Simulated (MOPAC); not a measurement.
**Energy and gradient calculation, with input and output: C₃H₆AlBr**

The run: energy and gradient calculation of C₃H₆AlBr, SMILES [Br][AlH][CH]1CC1. Method and program: PM3, closed shell (MOPAC 23.2.5).

The run did not end well. The geometry comes from this level: GFN2-xTB.

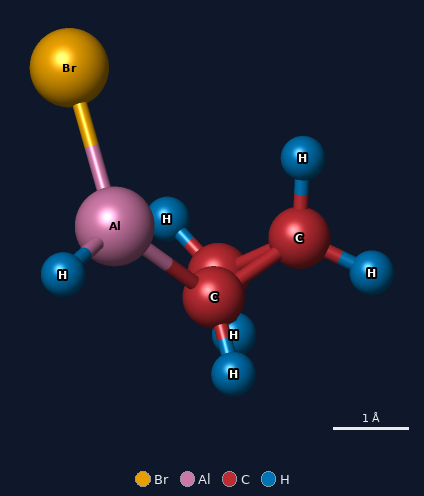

*The structure (ball-and-stick view, seen at a tilt). Sticks mark near contacts.*

**Input (calc.mop)**
```
PM3 GRADIENTS RELSCF=0.1 ITRY=3 PL 1SCF AUX(PRECISION=9) THREADS=1
job C3H6AlBr

Br    0.000000  0    0.000000  0    0.000000  0   0   0   0
Al    2.253234  1    0.000000  0    0.000000  0   1   0   0
C     1.973756  1  121.992970  1    0.000000  0   2   1   0
C     1.522320  1  118.652600  1  -33.513840  1   3   2   1
C     1.484291  1   60.836320  1  107.558770  1   4   3   2
H     1.532556  1  122.863800  1  146.588590  1   2   3   4
H     1.091813  1  113.425230  1 -103.958060  1   3   4   5
H     1.080180  1  118.752120  1 -108.056320  1   4   5   3
H     1.084871  1  113.350260  1  144.254800  1   4   8   5
H     1.080494  1  118.798220  1    0.025280  1   5   4   8
H     1.084408  1  113.368510  1 -144.219280  1   5  10   4
```

Hardware: 1 thread of Arm Neoverse N1, 16 GiB of memory available, shared host.

Launch command:
```bash
mopac calc.mop
```

**The program's output**
```
MOPAC v23.2.5
PM3 CALCULATION RESULTS

 *  PM3        - The PM3 Hamiltonian to be used
 *  1SCF       - DO 1 SCF AND THEN STOP
 *  THREADS=1  - MULTI-THREADING NOT USED
 *  RELSCF     - DEFAULT SCF CRITERION MULTIPLIED BY 0.1000
 *              (DEFAULT SCF CRITERION = 0.00010)
 *  ITRY=      - DO A MAXIMUM OF     3 ITERATIONS FOR SCF
 *  AUX        - OUTPUT AUXILIARY INFORMATION
 *  GRADIENTS  - ALL GRADIENTS TO BE PRINTED
 *  PL         - MONITOR CONVERGENCE IN DENSITY MATRIX
PM3 GRADIENTS RELSCF=0.1 ITRY=3 PL 1SCF AUX(PRECISION=9) THREADS=1
 job C3H6AlBr

  ATOM    CHEMICAL      BOND LENGTH      BOND ANGLE     TWIST ANGLE
 NUMBER    SYMBOL       (ANGSTROMS)      (DEGREES)       (DEGREES)
   (I)                     NA:I           NB:NA:I       NC:NB:NA:I       NA    NB    NC
     1      Br          0.00000000       0.0000000       0.0000000        0     0     0
     2      Al          2.25323400  *    0.0000000       0.0000000        1     0     0
     3       C          1.97375600  *  121.9929700  *    0.0000000        2     1     0
     4       C          1.52232000  *  118.6526000  *  -33.5138400  *     3     2     1
     5       C          1.48429100  *   60.8363200  *  107.5587700  *     4     3     2
     6       H          1.53255600  *  122.8638000  *  146.5885900  *     2     3     4
     7       H          1.09181300  *  113.4252300  * -103.9580600  *     3     4     5
     8       H          1.08018000  *  118.7521200  * -108.0563200  *     4     5     3
     9       H          1.08487100  *  113.3502600  *  144.2548000  *     4     8     5
    10       H          1.08049400  *  118.7982200  *    0.0252800  *     5     4     8
    11       H          1.08440800  *  113.3685100  * -144.2192800  *     5    10     4

          CARTESIAN COORDINATES

    NO.       ATOM           X           Y           Z

     1        Br          0.0000      0.0000      0.0000
     2        Al          2.2532      0.0000      0.0000
     3         C          3.2990      1.6740      0.0000
     4         C          2.7411      2.8832     -0.7376
     5         C          2.7418      2.8783      0.7467
     6         H          2.9044     -1.3873      0.0023
     7         H          4.3899      1.6307     -0.0002
     8         H          3.4350      3.5289     -1.2555
     9         H          1.7836      2.7905     -1.2393
    10         H          3.4360      3.5209      1.2689
    11         H          1.7848      2.7820      1.2474

           Empirical Formula: C3 H6 Br Al  =    11 atoms

      MOLECULAR POINT GROUP   :   Cs

      RHF CALCULATION, NO. OF DOUBLY OCCUPIED LEVELS = 14

  SCF CRITERION =    0.1000E-04

 ALL CONVERGERS ARE NOW FORCED ON
 SHIFT=10, PULAY ON, CAMP-KING ON
 AND ITERATION COUNTER RESET

 ITERATION   1 PLS= 0.100E+01 0.000E+00 ENERGY     3837.068602 DELTAE 3737.0686018
 ITERATION   2 PLS= 0.112E+01 0.000E+00 ENERGY      164.206846 DELTAE-3672.8617560

          """""""""""""UNABLE TO ACHIEVE SELF-CONSISTENCE

          DELTAE=  -0.3673E+04     DELTAP=   0.2500E+00

 -------------------------------------------------------------------------------
 PM3 GRADIENTS RELSCF=0.1 ITRY=3 PL 1SCF AUX(PRECISION=9) THREADS=1
 job C3H6AlBr

     A FAILURE HAS OCCURRED, TREAT RESULTS WITH CAUTION!!
      ++++----**** FAILED TO ACHIEVE SCF. ****----++++

                              PM3 CALCULATION

 FOR SOME REASON THE SCF CALCULATION FAILED.

 THE RESULTS WOULD BE MEANINGLESS, SO WILL NOT BE PRINTED.
 TRY TO FIND THE REASON FOR THE FAILURE BY USING 'PL'.

 CHECK YOUR GEOMETRY AND ALSO TRY USING SHIFT OR PULAY.

 CLOSED-SHELL ORGANIC MOLECULES SHOULD HAVE GOOD SCF CONVERGENCE,
 CHECK THEIR TOTAL CHARGE WITH THE 'LEWIS' KEYWORD,
 AND CHECK THEIR PROTONATION WITH THE 'ADD-H' KEYWORD.

  ATOM    CHEMICAL      BOND LENGTH      BOND ANGLE     TWIST ANGLE
 NUMBER    SYMBOL       (ANGSTROMS)      (DEGREES)       (DEGREES)
   (I)                     NA:I           NB:NA:I       NC:NB:NA:I       NA    NB    NC
     1      Br          0.00000000       0.0000000       0.0000000        0     0     0
     2      Al          2.25323400  *    0.0000000       0.0000000        1     0     0
     3       C          1.97375600  *  121.9929700  *    0.0000000        2     1     0
     4       C          1.52232000  *  118.6526000  *  -33.5138400  *     3     2     1
     5       C          1.48429100  *   60.8363200  *  107.5587700  *     4     3     2
     6       H          1.53255600  *  122.8638000  *  146.5885900  *     2     3     4
     7       H          1.09181300  *  113.4252300  * -103.9580600  *     3     4     5
     8       H          1.08018000  *  118.7521200  * -108.0563200  *     4     5     3
     9       H          1.08487100  *  113.3502600  *  144.2548000  *     4     8     5
    10       H          1.08049400  *  118.7982200  *    0.0252800  *     5     4     8
    11       H          1.08440800  *  113.3685100  * -144.2192800  *     5    10     4

          THE SCF CALCULATION FAILED.

          UNABLE TO ACHIEVE SELF-CONSISTENCE

 *                                                                            *
 *     Error and normal termination messages reported in this calculation     *
 *                                                                            *
 * THE SCF CALCULATION FAILED.                                                *
 * UNABLE TO ACHIEVE SELF-CONSISTENCE                                         *
 * JOB ENDED NORMALLY                                                         *
 *                                                                            *

 TOTAL JOB TIME:             0.02 SECONDS

 == MOPAC DONE ==
```

**What the run reported**

```tsv
quantity	value
outcome	not converged
basis functions	26
peak memory	0.12 GiB
```

Some settings of this run were drawn to be unusual or wrong. The run did not converge. Its last values are not results. Notes on the run: THE SCF CALCULATION FAILED; UNABLE TO ACHIEVE SELF-CONSISTENCE; A FAILURE HAS OCCURRED, TREAT RESULTS WITH CAUTION!!.
